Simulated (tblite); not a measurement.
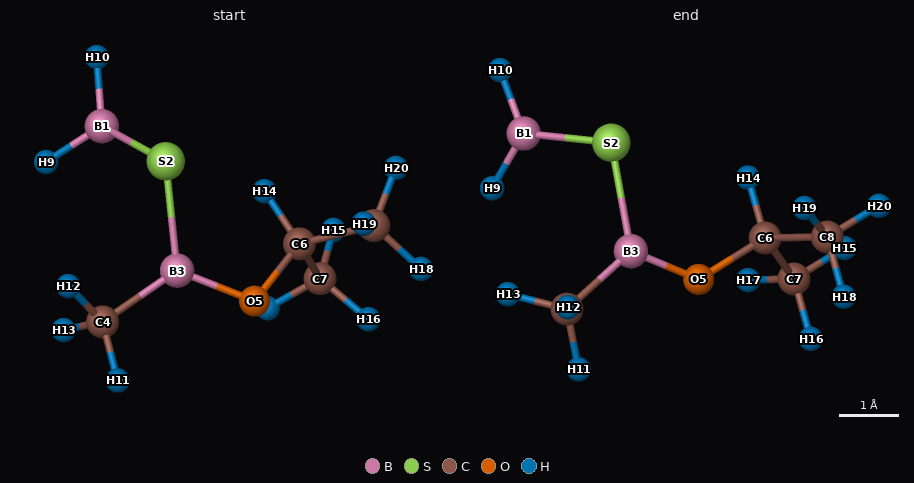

The structure of C$_{4}$H$_{12}$B$_{2}$OS before (left) and after (right) a relaxation, at one scale.

The picture is a ball-and-stick view, seen at a tilt.

Computed with GFN2-xTB geometry optimisation, gas phase (tblite). 

Describe what moved and what it gained.

Answer. H15 moves most after the best rigid fit: 0.99 Å. By element the largest moves are H 0.99 Å, B 0.64 Å, O 0.56 Å, S 0.49 Å, C 0.31 Å. Some distances before and after: S2–H14 2.103 → 2.639 Å, B1–S2 1.872 → 1.750 Å, B3–O5 1.431 → 1.313 Å, C8–H20 1.129 → 1.086 Å. Among the angles between lasting bonds that change: B3–O5–C6 107.4° → 128.4°, H9–B1–H10 114.6° → 122.0°, H15–C7–H16 114.7° → 109.2°. Groups turn about B3–C4 by about 40°, C6–C8 by about 25°, B3–O5 by about 25°. After 149 geometry steps the energy has fallen by 34.5 kcal/mol. The run took 0.96 s on 1 thread of Arm Neoverse V2 (shared host).
